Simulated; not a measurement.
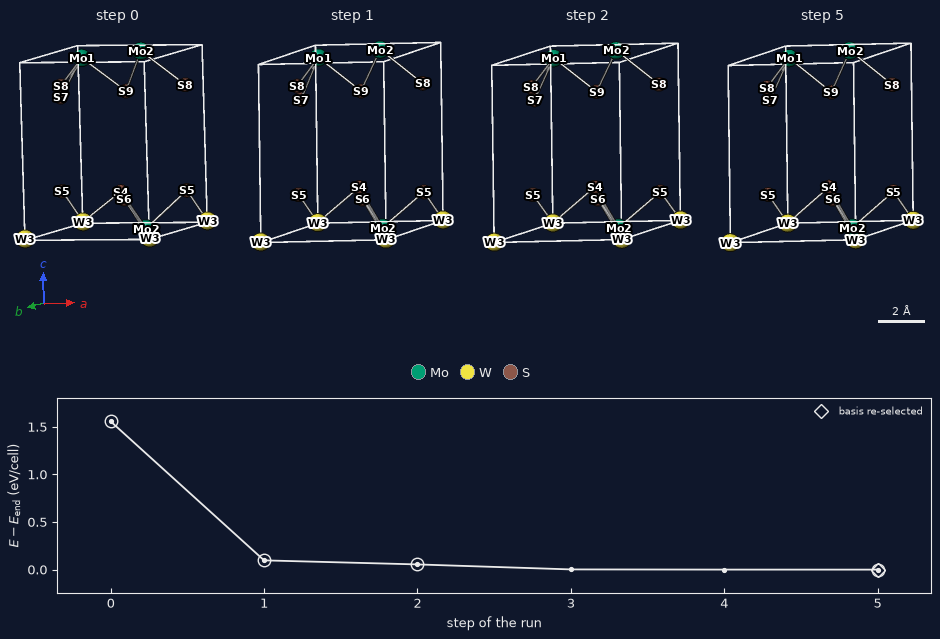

Frames of a relaxation of a crystal of Mo$_{2}$WS$_{6}$ (a generated structure, set up in P1) (coarse preliminary run), marked on the history of the run. The picture is a ball-and-stick view of the cell of the calculation, seen from a free direction.

The calculation used an electronic-structure code, DFT PBE, scalar-relativistic, plane waves, PAW. Set-up: plane-wave cutoff 420 eV; k-point mesh 3 × 3 × 2; occupations gaussian; smearing width 0.1 eV; no spin polarisation; cell and atoms relaxed; force threshold 0.025 eV/Å; at most 60 steps.

Describe the path.

The atom that moves furthest relative to the cell is S4 (0.20 Å along [1 −1 2]). Largest moves by element: S 0.20 Å, Mo 0.09 Å, W 0.08 Å. Cell: a 5.479 → 5.519 Å (+0.7 %), b 5.505 → 5.519 Å (+0.2 %), c 7.883 → 7.848 Å (−0.5 %), α 90.2° → 92.4°, β 91.7° → 89.7°, γ 120.8° → 120.0°. Volume +1.3 %. Near-neighbour distances that change, for instance: S7–S9 2.880 → 3.182 Å, W3–S4 2.131 → 2.414 Å, Mo2–S6 2.573 → 2.416 Å, Mo1–S5 2.554 → 2.417 Å. Among the angles between lasting bonds that change: S7–W3–S9 73.2° → 82.5°, S5–W3–S7 143.8° → 135.3°, S5–W3–S6 76.4° → 82.5°. The space group stays P1 (No. 1). Over 4 accepted moves (5 points after the start) the energy falls by 1.557 eV per cell of the calculation. Largest force component: 4.1 eV/Å at the start, 0.011 eV/Å at the end. Pressure: 6.06 GPa at the start and 0.04 GPa at the end. The SCF was repeated once at an unchanged geometry on a basis and grid sized afresh for the cell, which shifted the energy by 0.3 meV per cell of the calculation at most. The run took 20 s on 4 threads of AMD EPYC 7R43 64-Core Processor (Zen 3) (shared host), peak memory 0.63 GiB. From step 0 to 1: S7 moves most (0.20 Å), volume +2.1 %, energy −1.460 eV per cell of the calculation. From step 1 to 2: S7 moves most (0.03 Å), energy −42.6 meV per cell of the calculation. From step 2 to 5: Mo and S atoms move most (0.03 Å), volume −0.9 %, energy −54.7 meV per cell of the calculation.

Limits of the set-up: layers or molecules are held without a dispersion correction, so their spacing is unreliable.
